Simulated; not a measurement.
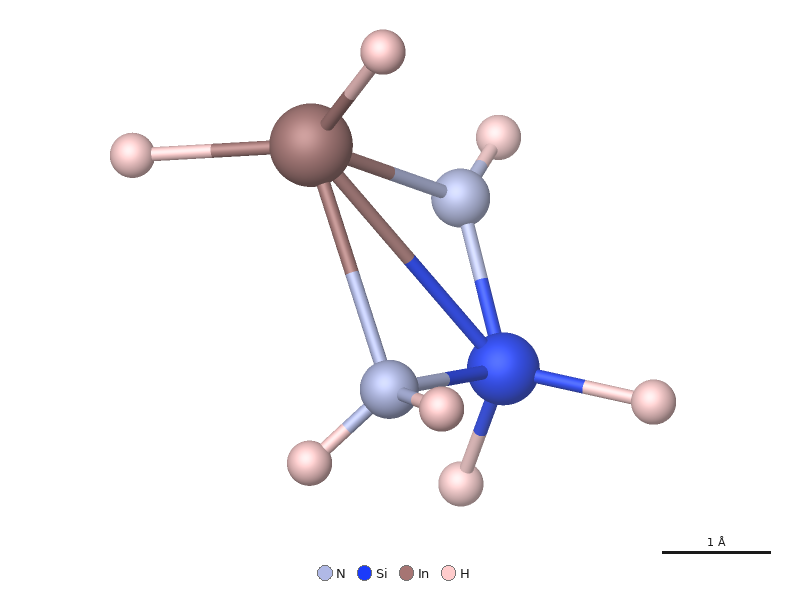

The picture shows the input geometry.

The calculation was set up as follows.

```yaml
crystal:
  periodic: [false, false, false]
  atoms:
    - {symbol: N, position_ang: [-0.967082, 0.524682, -0.495817]}
    - {symbol: Si, position_ang: [0.511363, 1.148518, 0.325853]}
    - {symbol: N, position_ang: [1.219736, -0.328725, 0.651350]}
    - {symbol: In, position_ang: [-0.169713, -1.707380, -0.170985]}
    - {symbol: H, position_ang: [-1.840820, 0.724310, -0.024806]}
    - {symbol: H, position_ang: [-1.069921, 0.795099, -1.466063]}
    - {symbol: H, position_ang: [1.184608, 2.067053, -0.640506]}
    - {symbol: H, position_ang: [0.050776, 1.987128, 1.472646]}
    - {symbol: H, position_ang: [2.092773, -0.496623, 1.118989]}
    - {symbol: H, position_ang: [0.230555, -2.290235, -1.742953]}
    - {symbol: H, position_ang: [-1.242294, -2.423827, 0.972273]}
basis:
  gaussian: {orbitals: def2-SVP}
hamiltonian: {xc: {name: BLYP}, dispersion: d3bjatm}
md: {timestep: 0.5 fs, n_steps: 50, ensemble: nvt_langevin, temperature: 300, initial_velocities: maxwell_boltzmann, friction: 0.01, seed: 113}
```

It was started with:

```sh
dft run in.yaml --threads 2 --pin off --events-out ev --progress --plain --max-ram 4352MiB
```

Result (its end):

```
mean field -16138.55070168 eV, -593.0807991841 hartree, gradient 1.0e-5 eV, S^2 0.000000; 1 other end points of the search recorded, 0 dependent functions left out
the calculation of the forces begins
reference -16138.55113299 eV, -593.0808150346 hartree; 28, 28 occupied and 79, 79 virtual orbitals, 1262 factors
md step    50: t =    25.00 fs  T =   247.6 K  F+E_penalty+E_count = -16139.11530181 eV  E_kin = 0.351986 eV  (29 SCF iters)
Total energy: -16139.11573312 eV, -593.1015637067 hartree
Atom 0 at    -1.019657     0.505574    -0.468724 Å, force     0.237995     0.245357    -0.796177 eV/Å
Atom 1 at     0.538347     1.159382     0.425866 Å, force    -1.114707     0.679316    -0.513727 eV/Å
Atom 2 at     1.281272    -0.340620     0.722302 Å, force    -0.194833     0.233942    -0.174421 eV/Å
Atom 3 at    -0.174796    -1.710557    -0.180363 Å, force     0.382316     0.380653    -0.612711 eV/Å
Atom 4 at    -1.961359     0.627688    -0.060031 Å, force     0.331893     0.198105     0.135922 eV/Å
Atom 5 at    -1.114669     0.768125    -1.498937 Å, force     0.270726    -0.326909     1.368566 eV/Å
Atom 6 at     1.032383     2.185110    -0.611263 Å, force     0.176042    -0.425204     0.347344 eV/Å
Atom 7 at    -0.049404     2.018452     1.554230 Å, force     0.334840    -0.332723    -0.117069 eV/Å
Atom 8 at     2.158286    -0.557615     1.201217 Å, force    -0.081187     0.145663    -0.009733 eV/Å
Atom 9 at     0.044692    -1.948417    -1.865032 Å, force     0.190625    -0.248346    -0.354893 eV/Å
Atom 10 at    -1.010436    -2.566761     0.971072 Å, force    -0.533711    -0.549853     0.726898 eV/Å
Dipole moment:    -0.198860     0.196422    -0.039339 e Å
```

The calculation finished and met its thresholds.

The run behind this (11 atoms in its input) took 1.8 min of wall time on 2 threads of Arm Neoverse V2. The host was shared, and the program was a development build.
